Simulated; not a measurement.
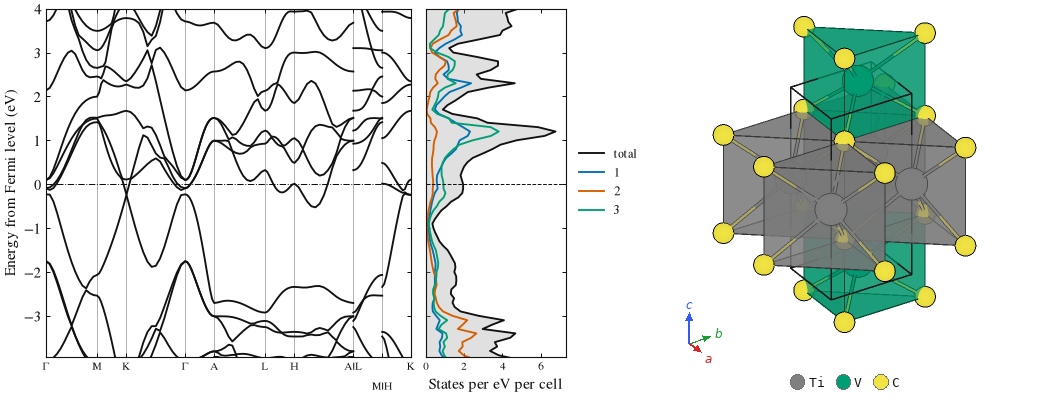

Band structure and density of states, beside the structure. Energies are counted from the Fermi level. The partial curves are projected on Löwdin-orthogonalised atomic shells.

The material is TiVC₂, space group P-6m2 (No. 187), 4 atoms in the cell; a = 3.07 Å, b = 3.07 Å, c = 4.68 Å, α = 90.00°, β = 90.00°, γ = 120.00°.

DFT PBE, scalar-relativistic, plane waves, PAW, no spin polarisation, 18×18×10 k mesh, 420 eV cutoff, Gaussian smearing of 0.1 eV.

Assign each number in the legend. The candidates: C, Ti, V.

1 is Ti; 2 is C; 3 is V.

Does this material conduct, going by its bands?

A metal: 2 bands cross the Fermi level along this path.

The run has no spin polarisation, so a magnetic state may lie lower. The structure is an invented one, so it need not be a known or stable phase.

Cost: the PBE single point behind this (4 atoms in its input) took 78 s of wall time on one thread of Intel Xeon at 2.7 GHz, with a peak memory of 0.55 GiB. The host was shared, and the program was a development build.
